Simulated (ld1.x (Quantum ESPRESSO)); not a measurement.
# Pseudopotential generation for F: PAW, PBE

Task: generate the file, and judge it by its errors in other configurations, its logarithmic derivatives, its ghosts and its cutoff.

The numbers are computed with ld1.x (Quantum ESPRESSO) 7.5 (PBE, scalar-relativistic, spin-unpolarised reference atom).

### Step 1. The design

The settings as typed:

| Item | Value |
| --- | --- |
| element | fluorine (F, Z = 9) |
| type | PAW |
| frozen core | [He] |
| valence charge | 7 |
| reference configuration | 2s2 2p3 (charge +2) |
| partial waves | 2s (bound): rcut 0.65, rcutus 0.75 bohr; 2s channel at -3.8 Ry: rcut 0.65, rcutus 0.75 bohr; 2p (bound): rcut 0.60, rcutus 0.85 bohr; 2p channel at -2.6 Ry: rcut 0.60, rcutus 0.85 bohr; 3d channel at -0.05 Ry: rcut 0.85, rcutus 0.95 bohr; 3d channel at 1.45 Ry: rcut 0.85, rcutus 0.95 bohr |
| local potential | all-electron potential smoothed inside 0.55 bohr (lloc = -2) |
| core correction | a·sin(br)/r model core, default radius (core density twice the valence density) |
| augmentation charge | BESSEL, radius 0.65 bohr |

### Step 2. The generation run

The input, F.in:

```
 &input
   title='F', zed=9., rel=1, dft='PBE', iswitch=3,
   config='[He] 2s2 2p3 3d-2',
   nld=3, rlderiv=1.05, eminld=-7.0, emaxld=5.0, deld=0.02
 /
 &inputp
   pseudotype=3, lpaw=.true., tm=.true., lloc=-2, rcloc=0.55,
   nlcc=.true.,
   which_augfun='BESSEL', rmatch_augfun=0.65,
   file_pseudopw='F.UPF', file_wfcaegen='ae.wfc', file_wfcncgen='nc.wfc', file_beta='beta', file_chi='chi', file_wfcusgen='us.wfc'
 /
6
2S  1  0   2.00   0.00  0.65  0.75  0.0
2S  1  0   0.00  -3.80  0.65  0.75  0.0
2P  2  1   3.00   0.00  0.60  0.85  0.0
2P  2  1   0.00  -2.60  0.60  0.85  0.0
3D  3  2  -2.00  -0.05  0.85  0.95  0.0
3D  3  2  -2.00   1.45  0.85  0.95  0.0
 &test
   configts(1)='2s2 2p3'
 /
```

Started as:

```console
$ ld1.x < F.in > F.out
```

Output in F.out (without the banner and most projector matrices):

```text
     Program LD1 v.7.5
     --------------------------- All-electron run ----------------------------

     F
     scalar relativistic calculation

     atomic number is  9.00
     dft =PBE   lsd =0 sic =0 latt =0  beta=0.20 tr2=1.0E-14
     Exchange-correlation= PBE
                           (   1   4   3   4   0   0   0)
     mesh =1105 r(mesh) =  99.76081 a.u. xmin = -7.00 dx = 0.01250
     1 Ry =  13.60569312 eV, c = 137.03599908

     n l     nl                  e(Ry)          e(Ha)          e(eV)
     1 0     1S 1( 2.00)       -52.2029       -26.1015      -710.2567
     2 0     2S 1( 2.00)        -4.9973        -2.4987       -67.9919
     2 1     2P 1( 3.00)        -3.6017        -1.8008       -49.0033

     final scf error:  6.6E-15 reached in  15 iterations

     Etot =    -195.242940 Ry,     -97.621470 Ha,   -2656.415525 eV

     Ekin =     195.202557 Ry,      97.601278 Ha,    2655.866083 eV
     Encl =    -447.458701 Ry,    -223.729351 Ha,   -6087.985775 eV
     Eh   =      75.184471 Ry,      37.592236 Ha,    1022.936845 eV
     Exc  =     -18.171267 Ry,      -9.085633 Ha,    -247.232679 eV

     normalization and overlap integrals

     s(1S/1S) =  1.000000  <r> =   0.1762  <r2> =    0.0419  r(max) =   0.1139
     s(2S/2S) =  1.000000  <r> =   0.9180  <r2> =    1.0055  r(max) =   0.7336
     s(2P/2P) =  1.000000  <r> =   0.8963  <r2> =    1.0103  r(max) =   0.6556

     ------------------------ End of All-electron run ------------------------

     --------------------- Generating PAW atomic setup --------------------

      Generating local potential from pseudized AE potential:
      Matching radius rcloc =   0.5500
      Enforcing V''(0)=0 (lloc=-2)

      Local pseudo, rcloc= 0.550 Estimated cut-off energy=    95.66 Ry

      Computing core charge for nlcc:

       r > 0.29 : true rho core
       r < 0.29 : rho core = a sin(br)/r    a=  17.11  b=   8.67

      Integrated core pseudo-charge :   0.86
      Wfc-us  2S rcutus= 0.743  Estimated cut-off energy=    80.68 Ry
      Wfc-us  2S rcutus= 0.743  Estimated cut-off energy=    82.75 Ry
      Wfc-us  2P rcutus= 0.842  Estimated cut-off energy=   108.22 Ry
      Wfc-us  2P rcutus= 0.842  Estimated cut-off energy=   111.29 Ry
      Wfc-us  3D rcutus= 0.954  Estimated cut-off energy=   114.08 Ry
      Wfc-us  3D rcutus= 0.954  Estimated cut-off energy=   115.65 Ry

     Required augmentation: BESSEL   radius:    0.650000
     Suggested rho cutoff for augmentation: 231.01 Ry

     Estimated PAW energy =  -54.833329 Ryd

     The PAW screened D coefficients
     3.56592     3.00571     0.00000     0.00000     0.00000     0.00000
     3.00571     2.53363     0.00000     0.00000     0.00000     0.00000
     0.00000     0.00000    -1.15688    -0.81811     0.00000     0.00000
     0.00000     0.00000    -0.81811    -0.57653     0.00000     0.00000
     0.00000     0.00000     0.00000     0.00000    -0.02457    -0.02845
     0.00000     0.00000     0.00000     0.00000    -0.02845    -0.03178

     The PAW descreened D coefficients (US)
     2.08023     1.73874     0.00000     0.00000     0.00000     0.00000
     1.73874     1.45325     0.00000     0.00000     0.00000     0.00000
     0.00000     0.00000     0.19944     0.18770     0.00000     0.00000
     0.00000     0.00000     0.18770     0.16816     0.00000     0.00000
     0.00000     0.00000     0.00000     0.00000    -0.09681    -0.09500
     0.00000     0.00000     0.00000     0.00000    -0.09500    -0.09197

     ------------------- End of pseudopotential generation -------------------

     [... the all-electron block is printed once more ...]


     Computing logarithmic derivative in   1.04765
     Computing logarithmic derivative in   1.04765
     Computing the partial wave expansion
     R is outside the sphere for l=    0 j= 0.00
     R is outside the sphere for l=    0 j= 0.00
     R is outside the sphere for l=    1 j= 0.00
     R is outside the sphere for l=    1 j= 0.00
     R is outside the sphere for l=    2 j= 0.00
     R is outside the sphere for l=    2 j= 0.00

     ---------------------- Testing the pseudopotential ----------------------

     F
     scalar relativistic calculation

     atomic number is  9.00   valence charge is  7.00
     dft = SLA  PW   PBX  PBC   lsd =0 sic =0 latt =0  beta=0.20 tr2=1.0E-14
     mesh =1105 r(mesh) =  99.76081 xmin = -7.00 dx = 0.01250

     n l     nl             e AE (Ry)        e PS (Ry)    De AE-PS (Ry)
     1 0     2S   1( 2.00)       -4.99731       -4.99740        0.00009
     2 1     2P   1( 3.00)       -3.60167       -3.60172        0.00005

     eps = 1.7E-16  iter =  4

     Etot =    -195.242940 Ry,     -97.621470 Ha,   -2656.415525 eV
     Etotps =   -54.833585 Ry,     -27.416792 Ha,    -746.048930 eV

     Ekin =      46.169693 Ry,      23.084847 Ha,     628.170680 eV
     Encl =    -108.041374 Ry,     -54.020687 Ha,   -1469.977782 eV
     Ehrt =      25.209342 Ry,      12.604671 Ha,     342.990565 eV
     Ecxc =     -18.171246 Ry,      -9.085623 Ha,    -247.232393 eV
     (Ecc =      -2.404075 Ry,      -1.202037 Ha,     -32.709107 eV)

     ---------------------- End of pseudopotential test ----------------------
```

Wall time 2.2 s (1 thread of Neoverse-V1, shared host). This counts the later configuration tests of the new file too.

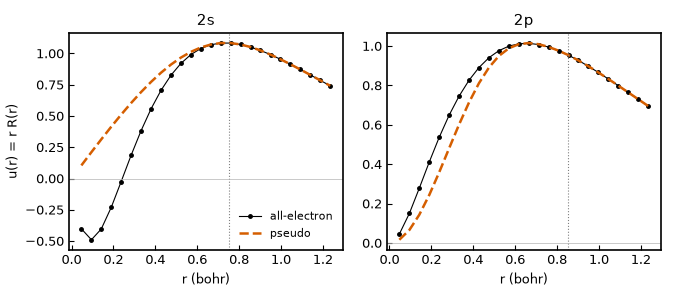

Bound waves of the atom and their pseudo partners (2s, 2p), with the matching radii dotted. The curves join 26 sampled radii.

### Step 3. Transferability test

The input, F.test.in:

```
 &input
   title='F', zed=9., rel=1, dft='PBE', iswitch=2,
   config='[He] 2s2 2p3 3d-2'
 /
 &test
   file_pseudo='F.UPF', nconf=8,
   configts(1)='2s2 2p3',
   configts(2)='2s2 2p5',
   configts(3)='2s2 2p4',
   configts(4)='2s2 2p2',
   configts(5)='2s1 2p5',
   configts(6)='2s2 2p4.5',
   configts(7)='2s2 2p1',
   configts(8)='2s2 2p5.3'
 /
```

Started as:

```console
$ ld1.x < F.test.in > F.test.out
```

F.test.out, the pseudopotential blocks:

```text
     ---------------------- Testing the pseudopotential ----------------------

     F
     scalar relativistic calculation

     atomic number is  9.00   valence charge is  7.00
     dft =SLA  PW   PBX  PBC   lsd =0 sic =0 latt =0  beta=0.20 tr2=1.0E-14
     mesh =1105 r(mesh) =  99.76081 xmin = -7.00 dx = 0.01250

     n l     nl             e AE (Ry)        e PS (Ry)    De AE-PS (Ry)
     1 0     2S   1( 2.00)       -4.99731       -4.99740        0.00009
     2 1     2P   1( 3.00)       -3.60167       -3.60172        0.00005

     eps = 1.7E-16  iter =  4

     Etot =    -195.242940 Ry,     -97.621470 Ha,   -2656.415526 eV
     Etotps =   -54.833585 Ry,     -27.416792 Ha,    -746.048930 eV

     Ekin =      46.169693 Ry,      23.084847 Ha,     628.170680 eV
     Encl =    -108.041374 Ry,     -54.020687 Ha,   -1469.977782 eV
     Ehrt =      25.209342 Ry,      12.604671 Ha,     342.990565 eV
     Ecxc =     -18.171246 Ry,      -9.085623 Ha,    -247.232393 eV
     (Ecc =      -2.404075 Ry,      -1.202037 Ha,     -32.709107 eV)

     ---------------------- End of pseudopotential test ----------------------

     ---------------------- Testing the pseudopotential ----------------------

     F
     [...]
     n l     nl             e AE (Ry)        e PS (Ry)    De AE-PS (Ry)
     1 0     2S   1( 2.00)       -2.19758       -2.19775        0.00017
     2 1     2P   1( 5.00)       -0.81670       -0.81684        0.00015

     eps = 2.7E-15  iter = 10

     Etot =    -199.489330 Ry,     -99.744665 Ha,   -2714.190600 eV
     Etotps =   -59.080414 Ry,     -29.540207 Ha,    -803.829976 eV
     dEtot_ae =      -4.246390 Ry
     dEtot_ps =      -4.246829 Ry,   Delta E=       0.000439 Ry

     [...]
     ---------------------- End of pseudopotential test ----------------------

     ---------------------- Testing the pseudopotential ----------------------

     F
     [...]
     n l     nl             e AE (Ry)        e PS (Ry)    De AE-PS (Ry)
     1 0     2S   1( 2.00)       -3.48292       -3.48306        0.00013
     2 1     2P   1( 4.00)       -2.08065       -2.08077        0.00012

     eps = 8.4E-15  iter =  9

     Etot =    -198.064175 Ry,     -99.032088 Ha,   -2694.800384 eV
     Etotps =   -57.655029 Ry,     -28.827515 Ha,    -784.436636 eV
     dEtot_ae =      -2.821235 Ry
     dEtot_ps =      -2.821444 Ry,   Delta E=       0.000209 Ry

     [...]
     ---------------------- End of pseudopotential test ----------------------

     ---------------------- Testing the pseudopotential ----------------------

     F
     [...]
     n l     nl             e AE (Ry)        e PS (Ry)    De AE-PS (Ry)
     1 0     2S   1( 2.00)       -6.70364       -6.70385        0.00021
     2 1     2P   1( 2.00)       -5.34782       -5.34787        0.00006

     eps = 1.4E-15  iter =  7

     Etot =    -190.786158 Ry,     -95.393079 Ha,   -2595.777923 eV
     Etotps =   -50.376596 Ry,     -25.188298 Ha,    -685.408511 eV
     dEtot_ae =       4.456782 Ry
     dEtot_ps =       4.456989 Ry,   Delta E=      -0.000207 Ry

     [...]
     ---------------------- End of pseudopotential test ----------------------

     ---------------------- Testing the pseudopotential ----------------------

     F
     [...]
     n l     nl             e AE (Ry)        e PS (Ry)    De AE-PS (Ry)
     1 0     2S   1( 1.00)       -3.49542       -3.49562        0.00020
     2 1     2P   1( 5.00)       -2.08974       -2.08988        0.00014

     eps = 5.9E-15  iter = 10

     Etot =    -196.660171 Ry,     -98.330085 Ha,   -2675.697932 eV
     Etotps =   -56.250992 Ry,     -28.125496 Ha,    -765.333739 eV
     dEtot_ae =      -1.417231 Ry
     dEtot_ps =      -1.417407 Ry,   Delta E=       0.000177 Ry

     [...]
     ---------------------- End of pseudopotential test ----------------------

     ---------------------- Testing the pseudopotential ----------------------

     F
     [...]
     n l     nl             e AE (Ry)        e PS (Ry)    De AE-PS (Ry)
     1 0     2S   1( 2.00)       -2.80814       -2.80830        0.00016
     2 1     2P   1( 4.50)       -1.41356       -1.41370        0.00014

     eps = 5.3E-15  iter = 10

     Etot =    -198.934914 Ry,     -99.467457 Ha,   -2706.647396 eV
     Etotps =   -58.525885 Ry,     -29.262942 Ha,    -796.285230 eV
     dEtot_ae =      -3.691974 Ry
     dEtot_ps =      -3.692300 Ry,   Delta E=       0.000326 Ry

     [...]
     ---------------------- End of pseudopotential test ----------------------

     ---------------------- Testing the pseudopotential ----------------------

     F
     [...]
     n l     nl             e AE (Ry)        e PS (Ry)    De AE-PS (Ry)
     1 0     2S   1( 2.00)       -8.57765       -8.57835        0.00070
     2 1     2P   1( 1.00)       -7.29740       -7.29748        0.00008

     eps = 4.3E-15  iter =  7

     Etot =    -184.479831 Ry,     -92.239915 Ha,   -2509.975963 eV
     Etotps =   -44.069981 Ry,     -22.034990 Ha,    -599.602634 eV
     dEtot_ae =      10.763109 Ry
     dEtot_ps =      10.763604 Ry,   Delta E=      -0.000495 Ry

     [...]
     ---------------------- End of pseudopotential test ----------------------

     ---------------------- Testing the pseudopotential ----------------------

     F
     [...]
     n l     nl             e AE (Ry)        e PS (Ry)    De AE-PS (Ry)
     1 0     2S   1( 2.00)       -1.86725       -1.86741        0.00016
     2 1     2P   1( 5.30)       -0.49676       -0.49689        0.00013

     eps = 1.3E-15  iter = 10

     Etot =    -199.685554 Ry,     -99.842777 Ha,   -2716.860368 eV
     Etotps =   -59.276698 Ry,     -29.638349 Ha,    -806.500563 eV
     dEtot_ae =      -4.442614 Ry
     dEtot_ps =      -4.443113 Ry,   Delta E=       0.000499 Ry

     [...]
     ---------------------- End of pseudopotential test ----------------------
```

The tests as a table, with energies relative to 2s2 2p3. The frozen-core shift comes from a second all-electron run, not shown, with the core orbitals held at their reference shape; it is that run's ΔE less the relaxed one.

| valence configuration | charge | ΔE all-electron (eV) | error AE − PS (meV) | frozen-core shift (meV) |
| --- | --- | --- | --- | --- |
| 2s2 2p5 | 0 | -57.775 | +6.0 | +0.8 |
| 2s2 2p4 | +1 | -38.385 | +2.8 | +0.4 |
| 2s2 2p2 | +3 | 60.638 | -2.8 | +1.4 |
| 2s1 2p5 | +1 | -19.282 | +2.4 | +0.7 |
| 2s2 2p4.5 | +0.5 | -50.232 | +4.4 | +0.6 |
| 2s2 2p1 | +4 | 146.440 | -6.7 | +9.1 |
| 2s2 2p5.3 | -0.3 | -60.445 | +6.8 | +0.8 |

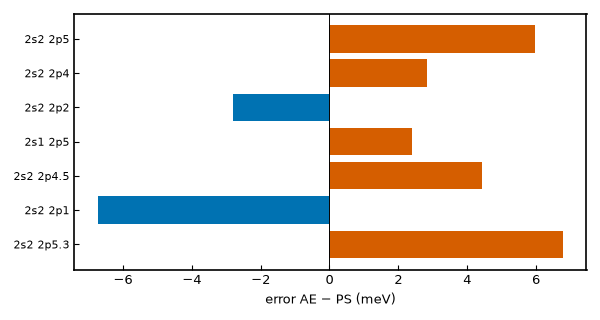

Error of the potential in each test configuration.

### Step 4. Does it scatter like the atom?

Taken from the files of the generation run. The phase is arctan(r·u′/u) with u = r·R, unwrapped, with energies in Ry. A pole is an energy at which the radial function vanishes at the test radius. The pseudo phase is shifted by a multiple of π to meet the all-electron one at the reference energy. Levels narrower than the energy grid can be missing from the poles. Left out: d, where the overlap operator is not positive , so their phases aren't trusted. The last column is the largest difference on the grid between −1 and +1 Ry.

```tsv
channel	radius (bohr)	reference (Ry)	poles AE	poles PS	window around the reference with phases within 0.05 rad (Ry)	largest difference near zero (rad)
s	1.05	-5.00	0.78	0.77	the whole range	0.000
p	1.05	-3.60	0.48	0.48	the whole range	0.000
```

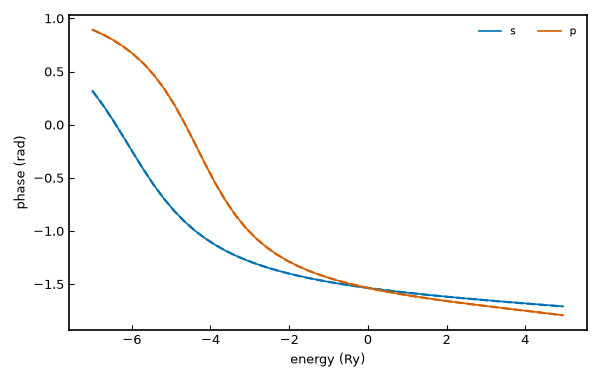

Phases by channel: all-electron solid, pseudo dashed.

### Step 5. Cutoff and ghost test in a Bessel basis

This step uses the generator's waves and projectors in a separate script. Basis: spherical Bessel functions vanishing at 20 bohr, q² up to the cutoff; potential fixed at the reference.

No cutoffs are read. The overlap operator is not positive in d (lowest eigenvalue -0.944), so the test is not defined there. The ghost test is not conclusive.

### Step 6. Results

```
                                                quantity                    value
                                                 cutoffs           not determined
                                            bound ghosts           not determined
                            largest test error (AE − PS)  +6.8 meV, for 2s2 2p5.3
largest phase difference near zero energy, channels read                0.000 rad
         lowest eigenvalue of the overlap (Bessel basis)               -0.944 (d)
```

What this shows: The overlap operator is not positive definite in d, so a plane-wave run would break down once the basis is large enough. The worst unpolarised test, 2s2 2p5.3, is off by 6.8 meV on 60.4 eV; by total energies transferability rates as good. Freezing the core alone would shift it much less, so the error comes from the pseudisation. No cutoffs are read. Ghosts could not be judged. Near zero energy the phases of the channels with partial waves that could be evaluated agree within 0.001 rad.
